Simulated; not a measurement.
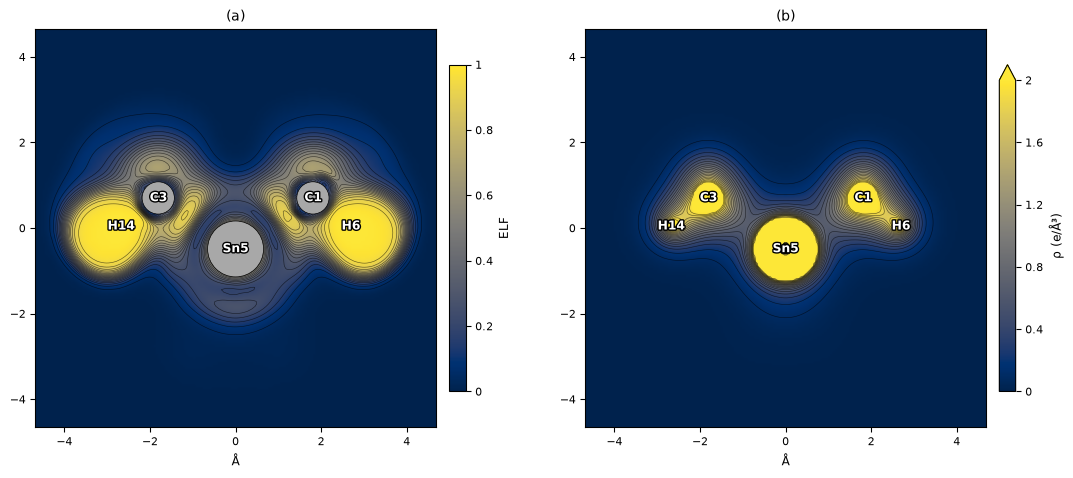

The picture shows: C3H9ClSn (SMILES [CH3][Sn]([CH3])([CH3])[Cl]). (a) ELF; (b) electron density on the plane of atoms C1, Sn5 and C3. Grey discs cover the atomic cores in the ELF map.

Geometry: PBE-D3(BJ)/def2-SVP; core potentials replace the inner electrons of Sn.

Method: isolated molecule in a Gaussian basis; Kohn-Sham density functional theory, functional PBE0.

The calculation's input:

```
crystal:
  periodic: [false, false, false]
  atoms:
    - symbol: C
      position_ang: [-1.316334, 0.906460, 0.711615]
    - symbol: C
      position_ang: [1.983986, -0.164456, 1.723271]
    - symbol: C
      position_ang: [0.974050, -0.445677, -1.735113]
    - symbol: Cl
      position_ang: [1.596242, 2.833089, -0.294892]
    - symbol: Sn
      position_ang: [0.750788, 0.629414, 0.130753]
    - symbol: H
      position_ang: [-1.363726, 1.528435, 1.625282]
    - symbol: H
      position_ang: [-1.864462, 1.414287, -0.104196]
    - symbol: H
      position_ang: [-1.785639, -0.076671, 0.912358]
    - symbol: H
      position_ang: [1.893951, 0.480823, 2.617359]
    - symbol: H
      position_ang: [1.655124, -1.191289, 1.977352]
    - symbol: H
      position_ang: [3.040404, -0.188644, 1.395738]
    - symbol: H
      position_ang: [0.390831, 0.061653, -2.526543]
    - symbol: H
      position_ang: [0.606411, -1.483946, -1.617048]
    - symbol: H
      position_ang: [2.041570, -0.465817, -2.024751]
basis:
  gaussian: {orbitals: def2-SVPD}
magnetization: {spin_polarized: false, initial_magnetization: 0}
hamiltonian: {xc: pbe0}
output: {forces: true, orbitals: {seedname: orbitals}}
```

Command:

```sh
dft run input.yaml --threads 2 --pin off --max-ram 4350MiB --events-out events.jsonl --progress --plain --runs-dir runs
```

**What do the fields say about this system?**

- Atoms in the plane: C, Sn and H.
- C–Sn (2.16 Å): ρ is about 0.67 e/Å³ halfway; the ELF peaks at about 0.90 in the valence shell of C, 0.7 Å from its nucleus, and drops to about 0.20 between the two atoms.
- C–H (1.11 Å): ρ is about 1.9 e/Å³ halfway; the ELF climbs to about 1 towards the hydrogen, as it does in any bond to H (a covalent bond by its length).

The run behind this (14 atoms in its input) took 11 s on 2 threads of Arm Neoverse V1. The host was shared with other jobs. The program was a development build.
